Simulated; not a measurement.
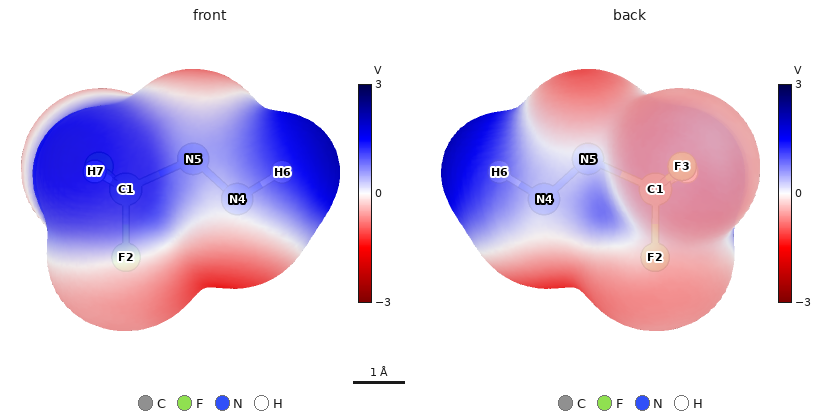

Figure 1: CH$_{2}$F$_{2}$N$_{2}$ (SMILES N=NC(F)F). The molecular electrostatic potential painted on the density surface at 0.002 e/bohr³, seen from the front and from behind; red is negative and blue positive.

Geometry: B3LYP-D3(BJ)/def2-SVP.

Method: isolated molecule in a Gaussian basis; Kohn-Sham density functional theory, functional PBE0.

```xyz
7

C     0.4304    0.6369   -0.5485
F     0.1618    0.4934    0.7588
F    -0.5098    1.4301   -1.0951
N     0.4809   -1.6243   -0.5879
N     0.4152   -0.6186   -1.3001
H     0.4715   -2.4404   -1.2294
H     1.4268    1.1004   -0.6734
```

### Where is the surface potential most negative and most positive?

The most negative region (about −1.3 V) lies over N4, the most positive (about +2.0 V) over H6. N4 is a likely acceptor of a hydrogen bond.

### What dipole moment does the calculation give?

Its dipole moment is 1.90 D.

The run behind this (7 atoms in its input) took 21 s on one thread of AMD EPYC (Zen 3). Command: `dft run input.yaml --threads 1 --pin off --max-ram 2610MiB --events-out events.jsonl --progress --plain --runs-dir runs`. The host was shared with other jobs. The program was a development build.
